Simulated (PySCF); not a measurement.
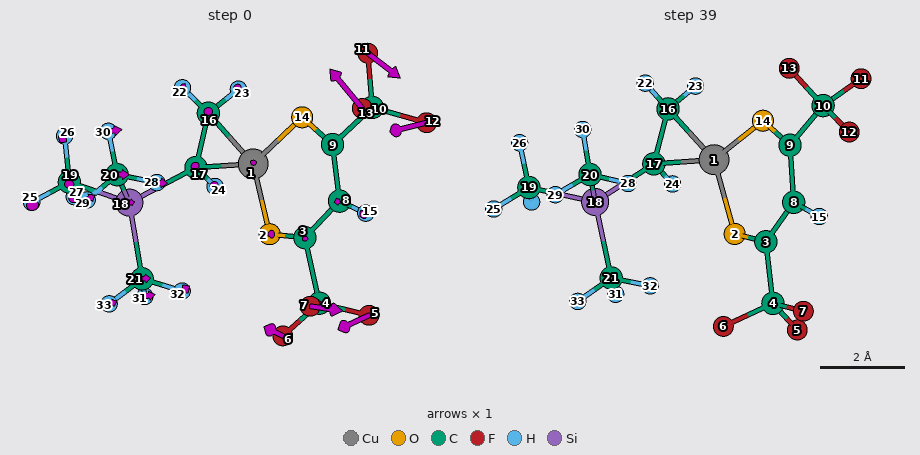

The structure of C10H13CuF6O2Si before (left) and after (right) a relaxation, at one scale. The purple arrows give the displacements, at their true length.

The picture is a ball-and-stick view, seen at a tilt.

The start comes from GFN2-xTB. Its atoms were then displaced at random by about 0.03 Å.

Level of theory: PBE0-D3(BJ)/def2-SVP geometry optimisation, gas phase in PySCF 2.14.0, density-fitted response routines. 

> Describe what moved and what it gained.

The largest move after the best rigid fit is that of F12, 1.61 Å. Largest moves by element: F 1.61 Å, H 0.42 Å, C 0.32 Å, O 0.19 Å, Si 0.14 Å, Cu 0.13 Å. Near-neighbour distances that change, for instance: C3–C4 1.685 → 1.536 Å, Cu1–C17 1.892 → 2.016 Å, Cu1–O2 1.880 → 1.967 Å, Cu1–C16 1.937 → 2.024 Å. Bond angles that change, for instance: Cu1–C16–H22 116.9° → 103.7°, H29–C20–H30 115.9° → 107.4°, C4–C3–C8 110.0° → 118.4°. Among other motions, torsion angles change about C9–C10 by about 60°, C3–C4 by about 50°. After 39 geometry steps the energy has fallen by 39.5 kcal/mol. The run took 42 min on 2 threads of Intel(R) Xeon(R) 6975P-C (shared host).
